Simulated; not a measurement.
# Run report: AlHBrCl2F, molecular dynamics (part 1 of 3)

System: AlHBrCl2F.
Method: RKS BHLYP-D4/def2-SVP.

It belongs to a series of runs on one base structure; here: dynamics from the highest image of the converged band. Figures and captions count atoms from 1; the log counts them from 0 in places.

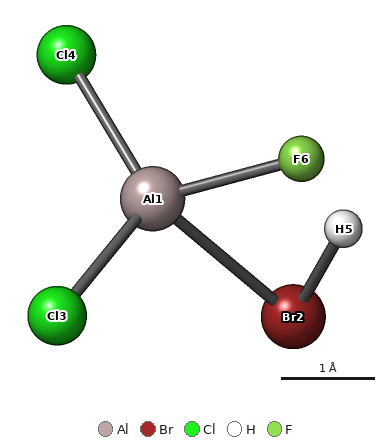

Fig. 1: The starting structure (ball-and-stick view, seen at a tilt; atoms are numbered from 1 in the order of the input). Sticks mark near contacts. Bond lengths as drawn: Al–Br 2.49 Å, Al–Cl 2.08 Å, Al–F 1.77 Å and Br–H 1.62 Å.

Input:
```yaml
crystal:
  periodic: [false, false, false]
  atoms:
    - { symbol: Al, position_ang: [-0.342889, -0.446918, -0.135608] }
    - { symbol: Br, position_ang: [1.214003, 1.358668, -0.864106] }
    - { symbol: Cl, position_ang: [0.520161, -2.323213, -0.350049] }
    - { symbol: Cl, position_ang: [-2.292966, -0.049828, -0.727938] }
    - { symbol: H, position_ang: [0.810523, 1.117548, 0.688562] }
    - { symbol: F, position_ang: [0.091167, 0.343744, 1.38914] }
basis:
  gaussian: { orbitals: def2-SVP }
hamiltonian:
  xc: { name: BHLYP }
  dispersion: d4
md:
  timestep: 0.5
  n_steps: 200
  ensemble: nve
  temperature: 100.0
  initial_velocities: maxwell_boltzmann
  seed: 7915
```

Run as:
```bash
dft run input.yaml --threads 2 --pin off --max-ram 3072MiB --backend cpu --events-out ev --progress --plain --runs-dir out
```

The program's output:
```
Engine: dft, x86_64-unknown-linux-gnu
Functional definition: BHLYP
  parameter a = 0.5
  exchange = (1 - a)*b88_x + a*exact_x
  correlation = lyp_c
1034 factors; integrals over basis functions are off by at most 4.1e-4 eV
mean field evaluation 1: about -104404.3044 eV, gradient 2.9e1 eV
mean field evaluation 2: about -104404.3095 eV, gradient 3.2e1 eV
mean field evaluation 4: about -104405.9435 eV, gradient 9.2e-1 eV
mean field evaluation 8: about -104405.9665 eV, gradient 9.9e-3 eV
mean field -104405.96653331 eV, -3836.8485011933 hartree, gradient 3.5e-5 eV, S^2 0.000000; 0 other end points of the search recorded, 0 dependent functions left out
the calculation of the forces begins
reference -104405.96670011 eV, -3836.8485073232 hartree; 46, 46 occupied and 59, 59 virtual orbitals, 1034 factors
md step     0: t =     0.00 fs  T =   100.0 K  F+E_penalty+E_count = -104406.26971326 eV  E_kin = 0.051704 eV  conserved = -104406.21800926 eV  (25 SCF iters)
these checks for a lower state are left out or cut short: starts, cluster_reference, orbital_swaps, neighbouring_geometries, increment
1034 factors; integrals over basis functions are off by at most 4.0e-4 eV
mean field evaluation 16: about -104405.9444 eV, gradient 5.8e-1 eV
mean field -104405.96607243 eV, -3836.8484842562 hartree, gradient 2.0e-5 eV, S^2 0.000000; 0 other end points of the search recorded, 0 dependent functions left out
the calculation of the forces begins
reference -104405.96623923 eV, -3836.8484903860 hartree; 46, 46 occupied and 59, 59 virtual orbitals, 1034 factors
md step     1: t =     0.50 fs  T =    99.0 K  F+E_penalty+E_count = -104406.26919011 eV  E_kin = 0.051185 eV  conserved = -104406.21800501 eV  (25 SCF iters)
[... from here on the SCF iterations and repeated set-up lines of each step are left out, up to the last step ...]
md step     2: t =     1.00 fs  T =    96.8 K  F+E_penalty+E_count = -104406.26803749 eV  E_kin = 0.050040 eV  conserved = -104406.21799761 eV  (25 SCF iters)
md step     3: t =     1.50 fs  T =    93.6 K  F+E_penalty+E_count = -104406.26637075 eV  E_kin = 0.048384 eV  conserved = -104406.21798700 eV  (25 SCF iters)
md step     4: t =     2.00 fs  T =    89.7 K  F+E_penalty+E_count = -104406.26435392 eV  E_kin = 0.046380 eV  conserved = -104406.21797394 eV  (25 SCF iters)
md step     5: t =     2.50 fs  T =    85.5 K  F+E_penalty+E_count = -104406.26218966 eV  E_kin = 0.044230 eV  conserved = -104406.21795920 eV  (25 SCF iters)
md step     6: t =     3.00 fs  T =    81.6 K  F+E_penalty+E_count = -104406.26010831 eV  E_kin = 0.042165 eV  conserved = -104406.21794348 eV  (25 SCF iters)
md step     7: t =     3.50 fs  T =    78.2 K  F+E_penalty+E_count = -104406.25835571 eV  E_kin = 0.040428 eV  conserved = -104406.21792764 eV  (25 SCF iters)
md step     8: t =     4.00 fs  T =    75.9 K  F+E_penalty+E_count = -104406.25718037 eV  E_kin = 0.039268 eV  conserved = -104406.21791230 eV  (25 SCF iters)
md step     9: t =     4.50 fs  T =    75.3 K  F+E_penalty+E_count = -104406.25682202 eV  E_kin = 0.038924 eV  conserved = -104406.21789842 eV  (25 SCF iters)
md step    10: t =     5.00 fs  T =    76.6 K  F+E_penalty+E_count = -104406.25749990 eV  E_kin = 0.039613 eV  conserved = -104406.21788642 eV  (25 SCF iters)
md step    11: t =     5.50 fs  T =    80.3 K  F+E_penalty+E_count = -104406.25940430 eV  E_kin = 0.041527 eV  conserved = -104406.21787709 eV  (25 SCF iters)
md step    12: t =     6.00 fs  T =    86.7 K  F+E_penalty+E_count = -104406.26268752 eV  E_kin = 0.044817 eV  conserved = -104406.21787057 eV  (26 SCF iters)
md step    13: t =     6.50 fs  T =    95.9 K  F+E_penalty+E_count = -104406.26745774 eV  E_kin = 0.049590 eV  conserved = -104406.21786772 eV  (26 SCF iters)
md step    14: t =     7.00 fs  T =   108.1 K  F+E_penalty+E_count = -104406.27376987 eV  E_kin = 0.055900 eV  conserved = -104406.21786947 eV  (26 SCF iters)
md step    15: t =     7.50 fs  T =   123.3 K  F+E_penalty+E_count = -104406.28161407 eV  E_kin = 0.063737 eV  conserved = -104406.21787729 eV  (31 SCF iters)
md step    16: t =     8.00 fs  T =   141.2 K  F+E_penalty+E_count = -104406.29089621 eV  E_kin = 0.073003 eV  conserved = -104406.21789299 eV  (31 SCF iters)
md step    17: t =     8.50 fs  T =   161.5 K  F+E_penalty+E_count = -104406.30141025 eV  E_kin = 0.083489 eV  conserved = -104406.21792131 eV  (31 SCF iters)
md step    18: t =     9.00 fs  T =   183.4 K  F+E_penalty+E_count = -104406.31278919 eV  E_kin = 0.094823 eV  conserved = -104406.21796653 eV  (25 SCF iters)
md step    19: t =     9.50 fs  T =   205.8 K  F+E_penalty+E_count = -104406.32444552 eV  E_kin = 0.106411 eV  conserved = -104406.21803442 eV  (31 SCF iters)
md step    20: t =    10.00 fs  T =   227.0 K  F+E_penalty+E_count = -104406.33550162 eV  E_kin = 0.117373 eV  conserved = -104406.21812910 eV  (30 SCF iters)
md step    21: t =    10.50 fs  T =   244.7 K  F+E_penalty+E_count = -104406.34474654 eV  E_kin = 0.126495 eV  conserved = -104406.21825104 eV  (30 SCF iters)
md step    22: t =    11.00 fs  T =   255.9 K  F+E_penalty+E_count = -104406.35067592 eV  E_kin = 0.132290 eV  conserved = -104406.21838586 eV  (30 SCF iters)
md step    23: t =    11.50 fs  T =   257.7 K  F+E_penalty+E_count = -104406.35173660 eV  E_kin = 0.133239 eV  conserved = -104406.21849766 eV  (30 SCF iters)
md step    24: t =    12.00 fs  T =   248.3 K  F+E_penalty+E_count = -104406.34688622 eV  E_kin = 0.128361 eV  conserved = -104406.21852518 eV  (30 SCF iters)
md step    25: t =    12.50 fs  T =   228.4 K  F+E_penalty+E_count = -104406.33648597 eV  E_kin = 0.118085 eV  conserved = -104406.21840060 eV  (30 SCF iters)
md step    26: t =    13.00 fs  T =   203.3 K  F+E_penalty+E_count = -104406.32321663 eV  E_kin = 0.105117 eV  conserved = -104406.21809983 eV  (30 SCF iters)
md step    27: t =    13.50 fs  T =   182.9 K  F+E_penalty+E_count = -104406.31226385 eV  E_kin = 0.094557 eV  conserved = -104406.21770659 eV  (31 SCF iters)
md step    28: t =    14.00 fs  T =   178.9 K  F+E_penalty+E_count = -104406.30991676 eV  E_kin = 0.092500 eV  conserved = -104406.21741654 eV  (25 SCF iters)
md step    29: t =    14.50 fs  T =   199.6 K  F+E_penalty+E_count = -104406.32063405 eV  E_kin = 0.103210 eV  conserved = -104406.21742395 eV  (24 SCF iters)
md step    30: t =    15.00 fs  T =   244.6 K  F+E_penalty+E_count = -104406.34425077 eV  E_kin = 0.126489 eV  conserved = -104406.21776183 eV  (24 SCF iters)
md step    31: t =    15.50 fs  T =   304.2 K  F+E_penalty+E_count = -104406.37555159 eV  E_kin = 0.157287 eV  conserved = -104406.21826441 eV  (31 SCF iters)
md step    32: t =    16.00 fs  T =   363.6 K  F+E_penalty+E_count = -104406.40670995 eV  E_kin = 0.188011 eV  conserved = -104406.21869852 eV  (31 SCF iters)
md step    33: t =    16.50 fs  T =   409.7 K  F+E_penalty+E_count = -104406.43075940 eV  E_kin = 0.211841 eV  conserved = -104406.21891882 eV  (31 SCF iters)
md step    34: t =    17.00 fs  T =   435.1 K  F+E_penalty+E_count = -104406.44387183 eV  E_kin = 0.224959 eV  conserved = -104406.21891255 eV  (31 SCF iters, 3 dispersion substeps)
md step    35: t =    17.50 fs  T =   439.0 K  F+E_penalty+E_count = -104406.44570420 eV  E_kin = 0.226957 eV  conserved = -104406.21874752 eV  (26 SCF iters, 3 dispersion substeps)
md step    36: t =    18.00 fs  T =   425.4 K  F+E_penalty+E_count = -104406.43847987 eV  E_kin = 0.219974 eV  conserved = -104406.21850619 eV  (31 SCF iters, 3 dispersion substeps)
md step    37: t =    18.50 fs  T =   401.4 K  F+E_penalty+E_count = -104406.42576427 eV  E_kin = 0.207515 eV  conserved = -104406.21824965 eV  (31 SCF iters, 3 dispersion substeps)
md step    38: t =    19.00 fs  T =   374.2 K  F+E_penalty+E_count = -104406.41149720 eV  E_kin = 0.193484 eV  conserved = -104406.21801272 eV  (31 SCF iters, 3 dispersion substeps)
md step    39: t =    19.50 fs  T =   351.2 K  F+E_penalty+E_count = -104406.39940053 eV  E_kin = 0.181588 eV  conserved = -104406.21781243 eV  (25 SCF iters, 3 dispersion substeps)
md step    40: t =    20.00 fs  T =   338.5 K  F+E_penalty+E_count = -104406.39265837 eV  E_kin = 0.174999 eV  conserved = -104406.21765893 eV  (24 SCF iters, 3 dispersion substeps)
md step    41: t =    20.50 fs  T =   340.7 K  F+E_penalty+E_count = -104406.39371527 eV  E_kin = 0.176151 eV  conserved = -104406.21756436 eV  (25 SCF iters, 3 dispersion substeps)
md step    42: t =    21.00 fs  T =   360.7 K  F+E_penalty+E_count = -104406.40406034 eV  E_kin = 0.186511 eV  conserved = -104406.21754980 eV  (26 SCF iters, 3 dispersion substeps)
md step    43: t =    21.50 fs  T =   398.9 K  F+E_penalty+E_count = -104406.42390107 eV  E_kin = 0.206253 eV  conserved = -104406.21764847 eV  (31 SCF iters, 3 dispersion substeps)
md step    44: t =    22.00 fs  T =   452.2 K  F+E_penalty+E_count = -104406.45168401 eV  E_kin = 0.233781 eV  conserved = -104406.21790321 eV  (31 SCF iters, 3 dispersion substeps)
md step    45: t =    22.50 fs  T =   512.9 K  F+E_penalty+E_count = -104406.48352402 eV  E_kin = 0.265175 eV  conserved = -104406.21834902 eV  (30 SCF iters, 3 dispersion substeps)
md step    46: t =    23.00 fs  T =   568.4 K  F+E_penalty+E_count = -104406.51283947 eV  E_kin = 0.293873 eV  conserved = -104406.21896673 eV  (30 SCF iters, 3 dispersion substeps)
md step    47: t =    23.50 fs  T =   602.1 K  F+E_penalty+E_count = -104406.53090791 eV  E_kin = 0.311304 eV  conserved = -104406.21960368 eV  (30 SCF iters, 3 dispersion substeps)
md step    48: t =    24.00 fs  T =   598.7 K  F+E_penalty+E_count = -104406.52946236 eV  E_kin = 0.309552 eV  conserved = -104406.21991065 eV  (30 SCF iters, 3 dispersion substeps)
md step    49: t =    24.50 fs  T =   554.2 K  F+E_penalty+E_count = -104406.50599941 eV  E_kin = 0.286547 eV  conserved = -104406.21945286 eV  (30 SCF iters, 3 dispersion substeps)
md step    50: t =    25.00 fs  T =   486.5 K  F+E_penalty+E_count = -104406.46971171 eV  E_kin = 0.251551 eV  conserved = -104406.21816081 eV  (30 SCF iters, 3 dispersion substeps)
md step    51: t =    25.50 fs  T =   434.5 K  F+E_penalty+E_count = -104406.44143306 eV  E_kin = 0.224628 eV  conserved = -104406.21680502 eV  (31 SCF iters, 3 dispersion substeps)
md step    52: t =    26.00 fs  T =   435.5 K  F+E_penalty+E_count = -104406.44172177 eV  E_kin = 0.225156 eV  conserved = -104406.21656546 eV  (24 SCF iters, 3 dispersion substeps)
md step    53: t =    26.50 fs  T =   495.8 K  F+E_penalty+E_count = -104406.47407704 eV  E_kin = 0.256361 eV  conserved = -104406.21771583 eV  (27 SCF iters, 3 dispersion substeps)
md step    54: t =    27.00 fs  T =   584.0 K  F+E_penalty+E_count = -104406.52120655 eV  E_kin = 0.301946 eV  conserved = -104406.21926006 eV  (30 SCF iters, 3 dispersion substeps)
md step    55: t =    27.50 fs  T =   655.6 K  F+E_penalty+E_count = -104406.55910388 eV  E_kin = 0.338986 eV  conserved = -104406.22011829 eV  (30 SCF iters, 3 dispersion substeps)
md step    56: t =    28.00 fs  T =   682.8 K  F+E_penalty+E_count = -104406.57308042 eV  E_kin = 0.353037 eV  conserved = -104406.22004317 eV  (30 SCF iters, 3 dispersion substeps)
md step    57: t =    28.50 fs  T =   663.5 K  F+E_penalty+E_count = -104406.56244882 eV  E_kin = 0.343051 eV  conserved = -104406.21939792 eV  (30 SCF iters, 3 dispersion substeps)
md step    58: t =    29.00 fs  T =   613.6 K  F+E_penalty+E_count = -104406.53586670 eV  E_kin = 0.317254 eV  conserved = -104406.21861278 eV  (31 SCF iters, 3 dispersion substeps)
md step    59: t =    29.50 fs  T =   555.1 K  F+E_penalty+E_count = -104406.50492716 eV  E_kin = 0.286985 eV  conserved = -104406.21794198 eV  (31 SCF iters, 3 dispersion substeps)
md step    60: t =    30.00 fs  T =   507.7 K  F+E_penalty+E_count = -104406.47998339 eV  E_kin = 0.262503 eV  conserved = -104406.21748004 eV  (30 SCF iters, 3 dispersion substeps)
md step    61: t =    30.50 fs  T =   485.6 K  F+E_penalty+E_count = -104406.46834588 eV  E_kin = 0.251098 eV  conserved = -104406.21724819 eV  (24 SCF iters, 3 dispersion substeps)
md step    62: t =    31.00 fs  T =   496.0 K  F+E_penalty+E_count = -104406.47371523 eV  E_kin = 0.256458 eV  conserved = -104406.21725771 eV  (24 SCF iters, 3 dispersion substeps)
md step    63: t =    31.50 fs  T =   538.4 K  F+E_penalty+E_count = -104406.49590432 eV  E_kin = 0.278367 eV  conserved = -104406.21753754 eV  (25 SCF iters, 3 dispersion substeps)
md step    64: t =    32.00 fs  T =   604.0 K  F+E_penalty+E_count = -104406.53043419 eV  E_kin = 0.312309 eV  conserved = -104406.21812481 eV  (31 SCF iters, 3 dispersion substeps)
md step    65: t =    32.50 fs  T =   675.3 K  F+E_penalty+E_count = -104406.56817673 eV  E_kin = 0.349170 eV  conserved = -104406.21900662 eV  (30 SCF iters, 3 dispersion substeps)
md step    66: t =    33.00 fs  T =   727.1 K  F+E_penalty+E_count = -104406.59596315 eV  E_kin = 0.375963 eV  conserved = -104406.22000021 eV  (30 SCF iters, 3 dispersion substeps)
md step    67: t =    33.50 fs  T =   733.6 K  F+E_penalty+E_count = -104406.59990512 eV  E_kin = 0.379283 eV  conserved = -104406.22062190 eV  (30 SCF iters, 3 dispersion substeps)
md step    68: t =    34.00 fs  T =   682.4 K  F+E_penalty+E_count = -104406.57300321 eV  E_kin = 0.352821 eV  conserved = -104406.22018257 eV  (30 SCF iters, 3 dispersion substeps)
md step    69: t =    34.50 fs  T =   592.6 K  F+E_penalty+E_count = -104406.52483721 eV  E_kin = 0.306385 eV  conserved = -104406.21845173 eV  (29 SCF iters, 3 dispersion substeps)
md step    70: t =    35.00 fs  T =   516.0 K  F+E_penalty+E_count = -104406.48330047 eV  E_kin = 0.266780 eV  conserved = -104406.21652094 eV  (31 SCF iters, 3 dispersion substeps)
md step    71: t =    35.50 fs  T =   505.4 K  F+E_penalty+E_count = -104406.47750994 eV  E_kin = 0.261296 eV  conserved = -104406.21621360 eV  (24 SCF iters, 3 dispersion substeps)
md step    72: t =    36.00 fs  T =   568.8 K  F+E_penalty+E_count = -104406.51196617 eV  E_kin = 0.294087 eV  conserved = -104406.21787909 eV  (26 SCF iters, 3 dispersion substeps)
md step    73: t =    36.50 fs  T =   661.2 K  F+E_penalty+E_count = -104406.56177691 eV  E_kin = 0.341878 eV  conserved = -104406.21989888 eV  (30 SCF iters, 3 dispersion substeps)
md step    74: t =    37.00 fs  T =   724.5 K  F+E_penalty+E_count = -104406.59537423 eV  E_kin = 0.374603 eV  conserved = -104406.22077082 eV  (30 SCF iters, 3 dispersion substeps)
md step    75: t =    37.50 fs  T =   728.5 K  F+E_penalty+E_count = -104406.59702378 eV  E_kin = 0.376648 eV  conserved = -104406.22037545 eV  (30 SCF iters, 3 dispersion substeps)
md step    76: t =    38.00 fs  T =   678.8 K  F+E_penalty+E_count = -104406.57031365 eV  E_kin = 0.350950 eV  conserved = -104406.21936341 eV  (29 SCF iters, 3 dispersion substeps)
md step    77: t =    38.50 fs  T =   601.6 K  F+E_penalty+E_count = -104406.52938628 eV  E_kin = 0.311061 eV  conserved = -104406.21832556 eV  (30 SCF iters, 3 dispersion substeps)
md step    78: t =    39.00 fs  T =   526.7 K  F+E_penalty+E_count = -104406.48986221 eV  E_kin = 0.272312 eV  conserved = -104406.21754997 eV  (31 SCF iters, 3 dispersion substeps)
md step    79: t =    39.50 fs  T =   477.2 K  F+E_penalty+E_count = -104406.46387045 eV  E_kin = 0.246750 eV  conserved = -104406.21712046 eV  (24 SCF iters, 3 dispersion substeps)
md step    80: t =    40.00 fs  T =   466.5 K  F+E_penalty+E_count = -104406.45826140 eV  E_kin = 0.241209 eV  conserved = -104406.21705216 eV  (25 SCF iters, 3 dispersion substeps)
md step    81: t =    40.50 fs  T =   496.6 K  F+E_penalty+E_count = -104406.47410722 eV  E_kin = 0.256742 eV  conserved = -104406.21736544 eV  (25 SCF iters, 3 dispersion substeps)
md step    82: t =    41.00 fs  T =   557.6 K  F+E_penalty+E_count = -104406.50637590 eV  E_kin = 0.288287 eV  conserved = -104406.21808904 eV  (31 SCF iters, 3 dispersion substeps)
md step    83: t =    41.50 fs  T =   627.7 K  F+E_penalty+E_count = -104406.54374687 eV  E_kin = 0.324561 eV  conserved = -104406.21918548 eV  (30 SCF iters, 3 dispersion substeps)
md step    84: t =    42.00 fs  T =   675.7 K  F+E_penalty+E_count = -104406.56973112 eV  E_kin = 0.349341 eV  conserved = -104406.22038999 eV  (29 SCF iters, 3 dispersion substeps)
md step    85: t =    42.50 fs  T =   669.9 K  F+E_penalty+E_count = -104406.56742760 eV  E_kin = 0.346382 eV  conserved = -104406.22104544 eV  (30 SCF iters, 3 dispersion substeps)
md step    86: t =    43.00 fs  T =   598.6 K  F+E_penalty+E_count = -104406.52979339 eV  E_kin = 0.309502 eV  conserved = -104406.22029096 eV  (30 SCF iters, 3 dispersion substeps)
md step    87: t =    43.50 fs  T =   490.2 K  F+E_penalty+E_count = -104406.47151822 eV  E_kin = 0.253475 eV  conserved = -104406.21804364 eV  (30 SCF iters, 3 dispersion substeps)
md step    88: t =    44.00 fs  T =   410.1 K  F+E_penalty+E_count = -104406.42801987 eV  E_kin = 0.212027 eV  conserved = -104406.21599328 eV  (31 SCF iters, 3 dispersion substeps)
md step    89: t =    44.50 fs  T =   413.0 K  F+E_penalty+E_count = -104406.42981866 eV  E_kin = 0.213547 eV  conserved = -104406.21627141 eV  (24 SCF iters, 3 dispersion substeps)
md step    90: t =    45.00 fs  T =   491.6 K  F+E_penalty+E_count = -104406.47278775 eV  E_kin = 0.254187 eV  conserved = -104406.21860039 eV  (30 SCF iters, 3 dispersion substeps)
```

Timing: the BHLYP-D4/def2-SVP dynamics run behind this (6 atoms in its input) took 7.4 min on 2 threads of AMD EPYC 7R13 (Zen 3), with a peak memory of 0.28 GiB. The host was shared with other jobs. The program was a development build.
